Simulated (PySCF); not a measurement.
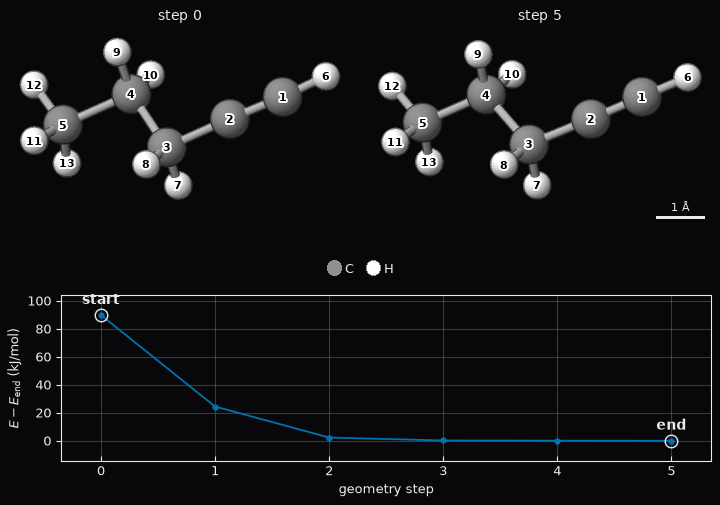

First and last geometry of a relaxation of C5H8, with the history of the run. A ball-and-stick model, seen at a tilt.

The start comes from MMFF94s. Its atoms were then displaced at random by about 0.03 Å.

Level of theory: PySCF 2.14.0, density-fitted response routines, PBE0-D3(BJ)/def2-SVP geometry optimisation, gas phase. 

### Read the history and describe the run.

It converged. C4 moves most after the best rigid fit: 0.11 Å. By element the largest moves are C 0.11 Å, H 0.08 Å. Some distances before and after: C4–C5 1.633 → 1.519 Å, C3–C4 1.467 → 1.532 Å, C3–H7 1.046 → 1.105 Å, C1–C2 1.268 → 1.211 Å. Bond angles that change, for instance: C3–C4–H9 118.0° → 108.9°, C2–C1–H6 170.4° → 179.6°, C2–C3–C4 105.4° → 113.6°. After 5 geometry steps the energy has fallen by 89.8 kJ/mol. The run took 22 s on 1 thread of Arm Neoverse V1, with other jobs on the host.

```
step  E − E(0), kJ/mol
   0              0.00
   1            -65.32
   2            -87.48
   3            -89.58
   4            -89.73
   5            -89.76
```
